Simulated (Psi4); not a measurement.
**M06-L/aug-cc-pVDZ run of P2H4 (diphosphine)**

Aim: the vertical ionisation energy of P2H4 (diphosphine) at M06-L/aug-cc-pVDZ, from 2 runs. 

Program for the calculation: Psi4 1.11.

### Step 1. The system as given

P2H4 has 6 atoms, charge 0, and is taken as a singlet. As SMILES, `PP`. The coordinates come from a PBE0-D4/def2-TZVP relaxation. This is one conformer, not always the lowest.

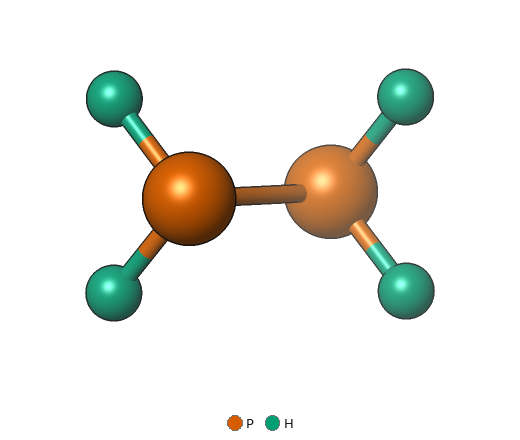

Viewed from a chosen angle; phosphorus orange, hydrogen teal.

### Step 2. Energy and gradient at M06-L/aug-cc-pVDZ

run.py reads:

```python
import psi4

psi4.set_memory('1600 MB')
psi4.set_num_threads(1)
psi4.set_output_file('h4p2.out', False)

m = psi4.geometry("""
0 1
P      0.365100    -1.048800    -0.082300
P     -0.365200     1.049100     0.078100
H     -0.497000    -1.521600     0.945000
H     -0.572100    -1.392900    -1.094900
H      0.502800     1.524600    -0.942900
H      0.566400     1.389600     1.097000
symmetry c1
""")

psi4.set_options({
    'puream': True,
    'e_convergence': 1e-09,
    'd_convergence': 1e-08,
    'scf_type': 'pk',
    'dft_radial_points': 99,
    'dft_spherical_points': 590,
})

energy_value, wavefunction = psi4.gradient('m06-l/aug-cc-pVDZ', molecule=m, return_wfn=True)
psi4.oeprop(wavefunction, 'MULLIKEN_CHARGES', 'LOWDIN_CHARGES', 'DIPOLE', title='M06-L')
print('gradient / Eh bohr^-1')
print(energy_value.np.round(6))
print(f'energy = {wavefunction.energy():.10f} Eh')
for k, v in sorted(psi4.core.scalar_variables().items()):
    print(f'{k:45s} {v:18.10f}')
```

Run with:

```bash
$ python run.py
```

h4p2.out:

```text
[...]
  Running in c1 symmetry.
[...]
  Nuclear repulsion =   88.619053933149516
[...]
  Multiplicity = 1
[...]
  Nalpha       = 17
  Nbeta        = 17
[...]
    Number of basis functions: 90
[...]
   @RKS iter   1:  -685.02250574917423   -2.51663e-01   3.73659e-03 ADIIS/DIIS
[...]
   @RKS iter  10:  -685.10059518164610   -6.60521e-11   6.33119e-09 DIIS
[...]
  @RKS Final Energy:  -685.10059518164610
   => Energetics <=
    Nuclear Repulsion Energy =             88.6190539331495160
    One-Electron Energy =               -1122.8150631962544139
    Two-Electron Energy =                 397.0605977712784238
    DFT Exchange-Correlation Energy =     -47.9651836898195896
    Empirical Dispersion Energy =           0.0000000000000000
    VV10 Nonlocal Energy =                  0.0000000000000000
    Total Energy =                       -685.1005951816460993
[...]
  -Total Gradient:
     Atom            X                  Y                   Z
    ------   -----------------  -----------------  -----------------
       1       -0.006409632683     0.003166385753     0.000434837335
       2        0.006439949822    -0.003152963704    -0.000414712982
       3        0.002167164589     0.001066890542    -0.002557647605
       4        0.002354588095     0.000745740673     0.002512375497
       5       -0.002198280325    -0.001080051985     0.002560689911
       6       -0.002353660758    -0.000746396713    -0.002530928415
[...]
 Multipole Moments:
 ------------------------------------------------------------------------------------
     Multipole            Electronic (a.u.)      Nuclear  (a.u.)        Total (a.u.)
 ------------------------------------------------------------------------------------
 L = 1.  Multiply by 2.5417464519 to convert [e a0] to [Debye]
 Dipole X            :         -0.0001990            0.0002725            0.0000734
 Dipole Y            :          0.0007486           -0.0008175           -0.0000689
 Dipole Z            :         -0.0099969            0.0114446            0.0014477
 Magnitude           :                                                    0.0014512
[...]
  Mulliken Charges: (a.u.)
   Center  Symbol    Alpha    Beta     Spin     Total
       1     P     7.89121  7.89121  0.00000 -0.78241
       2     P     7.89129  7.89129  0.00000 -0.78258
       3     H     0.30437  0.30437  0.00000  0.39127
       4     H     0.30443  0.30443  0.00000  0.39113
       5     H     0.30438  0.30438  0.00000  0.39123
       6     H     0.30432  0.30432  0.00000  0.39136
   Total alpha = 17.00000, Total beta = 17.00000, Total charge =  0.00000
  Lowdin Charges: (a.u.)
   Center  Symbol    Alpha    Beta     Spin     Total
[...]
```

The script printed:

```text
gradient / Eh bohr^-1
[[-0.00641   0.003166  0.000435]
 [ 0.00644  -0.003153 -0.000415]
 [ 0.002167  0.001067 -0.002558]
 [ 0.002355  0.000746  0.002512]
 [-0.002198 -0.00108   0.002561]
 [-0.002354 -0.000746 -0.002531]]
energy = -685.1005951816 Eh
CURRENT ENERGY                                   -685.1005951816
CURRENT REFERENCE ENERGY                         -685.1005951816
DD SOLVATION ENERGY                                 0.0000000000
DFT FUNCTIONAL TOTAL ENERGY                      -685.1005951816
DFT TOTAL ENERGY                                 -685.1005951816
DFT VV10 ENERGY                                     0.0000000000
DFT XC ENERGY                                     -47.9651836898
GRID ELECTRONS ALPHA                               17.0000000098
GRID ELECTRONS BETA                                17.0000000098
GRID ELECTRONS TOTAL                               34.0000000195
NUCLEAR REPULSION ENERGY                           88.6190539331
ONE-ELECTRON ENERGY                             -1122.8150631963
PCM POLARIZATION ENERGY                             0.0000000000
PE ENERGY                                           0.0000000000
SCF ITERATION ENERGY                             -685.1005951816
SCF ITERATIONS                                     10.0000000000
SCF TOTAL ENERGY                                 -685.1005951816
TWO-ELECTRON ENERGY                               397.0605977713
XC GRID RADIAL POINTS                              99.0000000000
XC GRID SPHERICAL POINTS                          590.0000000000
XC GRID TOTAL POINTS                           338688.0000000000
```

Wall time 56 s (1 thread of Intel Xeon Platinum 8223CL at 3.00GHz (Skylake/Cascade Lake), shared host); peak memory 0.98 GiB.

### Step 3. The doublet cation, same level

h4p2.py reads:

```python
import psi4

psi4.set_memory(1600000000)
psi4.set_num_threads(1)
psi4.core.set_output_file('psi4.out', False)

molecule = psi4.geometry("""
1 2
P
P 1 2.227162
H 1 1.422006 2 93.57565
H 1 1.422008 3 91.9723 2 -93.7511
H 2 1.421958 1 93.61866 3 179.63744
H 2 1.421962 5 91.97716 1 93.70862
symmetry c1
""")

psi4.set_options({
    'reference': 'uks',
    'puream': True,
    'e_convergence': 1e-09,
    'd_convergence': 1e-08,
    'scf_type': 'pk',
    'dft_radial_points': 99,
    'dft_spherical_points': 590,
    'maxiter': 100,
})

e_tot = psi4.gradient('m06-l/aug-cc-pVDZ')
print('gradient / Eh bohr^-1')
print(e_tot.np.round(6))
for k, v in sorted(psi4.core.scalar_variables().items()):
    print(f'{k:45s} {v:18.10f}')
```

Run with:

```bash
$ python h4p2.py
```

psi4.out, shortened:

```text
[...]
  Running in c1 symmetry.
[...]
  Nuclear repulsion =   88.619057487610107
[...]
  Multiplicity = 2
[...]
  Nalpha       = 17
  Nbeta        = 16
[...]
    Number of basis functions: 90
[...]
   @UKS iter   1:  -684.73831103524992    3.25324e-02   2.46745e-03 DIIS/ADIIS
[...]
   @UKS iter  11:  -684.76882174837215   -1.93268e-12   7.89844e-09 DIIS
[...]
   @S^2 Observed:                7.577104956E-01
[...]
  @UKS Final Energy:  -684.76882174837215
   => Energetics <=
    Nuclear Repulsion Energy =             88.6190574876101067
    One-Electron Energy =               -1113.9997551523053971
    Two-Electron Energy =                 388.2783362299272767
    DFT Exchange-Correlation Energy =     -47.6664603136040057
    Empirical Dispersion Energy =           0.0000000000000000
    VV10 Nonlocal Energy =                  0.0000000000000000
    Total Energy =                       -684.7688217483721473
[...]
 Multipole Moments:
 ------------------------------------------------------------------------------------
     Multipole            Electronic (a.u.)      Nuclear  (a.u.)        Total (a.u.)
 ------------------------------------------------------------------------------------
 L = 1.  Multiply by 2.5417464519 to convert [e a0] to [Debye]
 Dipole X            :          0.0070047           -0.0078328           -0.0008281
 Dipole Y            :         -0.0075122            0.0083885            0.0008763
 Dipole Z            :          0.0000669           -0.0000353            0.0000317
 Magnitude           :                                                    0.0012061
[...]
  -Total Gradient:
     Atom            X                  Y                   Z
    ------   -----------------  -----------------  -----------------
       1       -0.019173664524    -0.018410430379    -0.026660336416
       2        0.019231967477     0.018303608602     0.026666795777
       3        0.008384208855    -0.001900327968     0.009176432421
       4       -0.001570639195     0.008497378145     0.009217734865
       5       -0.008414389891     0.001970281048    -0.009219986996
       6        0.001540108909    -0.008457913134    -0.009180728981
[...]
```

On the terminal:

```text
gradient / Eh bohr^-1
[[-0.019174 -0.01841  -0.02666 ]
 [ 0.019232  0.018304  0.026667]
 [ 0.008384 -0.0019    0.009176]
 [-0.001571  0.008497  0.009218]
 [-0.008414  0.00197  -0.00922 ]
 [ 0.00154  -0.008458 -0.009181]]
CURRENT ENERGY                                   -684.7688217484
CURRENT REFERENCE ENERGY                         -684.7688217484
DD SOLVATION ENERGY                                 0.0000000000
DFT FUNCTIONAL TOTAL ENERGY                      -684.7688217484
DFT TOTAL ENERGY                                 -684.7688217484
DFT VV10 ENERGY                                     0.0000000000
DFT XC ENERGY                                     -47.6664603136
GRID ELECTRONS ALPHA                               17.0000000644
GRID ELECTRONS BETA                                15.9999999768
GRID ELECTRONS TOTAL                               33.0000000412
NUCLEAR REPULSION ENERGY                           88.6190574876
ONE-ELECTRON ENERGY                             -1113.9997551523
PCM POLARIZATION ENERGY                             0.0000000000
PE ENERGY                                           0.0000000000
SCF ITERATION ENERGY                             -684.7688217484
SCF ITERATIONS                                     11.0000000000
SCF TOTAL ENERGY                                 -684.7688217484
TWO-ELECTRON ENERGY                               388.2783362299
XC GRID RADIAL POINTS                              99.0000000000
XC GRID SPHERICAL POINTS                          590.0000000000
XC GRID TOTAL POINTS                           338687.0000000000
```

It took 77 s on 1 thread of Intel Xeon Platinum 8223CL at 3.00GHz (Skylake/Cascade Lake), shared host; peak memory 0.98 GiB.

### Step 4. Results

At M06-L/aug-cc-pVDZ:

| quantity | value |
| --- | --- |
| singlet P2H4: total energy | -685.10060 Eh |
| singlet P2H4: dipole moment | 0.00 D |
| singlet P2H4: HOMO energy | -6.02 eV |
| singlet P2H4: LUMO energy | -0.80 eV |
| singlet P2H4: HOMO–LUMO gap | 5.22 eV |
| singlet P2H4: largest force on an atom | 0.369 eV/Å |
| doublet cation: total energy | -684.76882 Eh |
| doublet cation: HOMO energy (highest over α and β) | -13.35 eV |
| doublet cation: LUMO energy (lowest over α and β) | -11.97 eV |
| doublet cation: ⟨S²⟩ | 0.758 |
| doublet cation: largest force on an atom | 1.936 eV/Å |
| vertical ionisation energy (to the doublet cation) | 9.028 eV |

In words: Removing an electron at fixed nuclei costs 9.03 eV (871 kJ/mol). The largest force (singlet P2H4) is 0.37 eV/Å: the shape isn't a stationary point for this species at this level. −ε(HOMO) before ionisation, 6.02 eV, is 3.01 eV below this ionisation energy. Mulliken charges (singlet P2H4) run from -0.78 on P2 to +0.39 on H6; in a basis this large or diffuse they mean little.
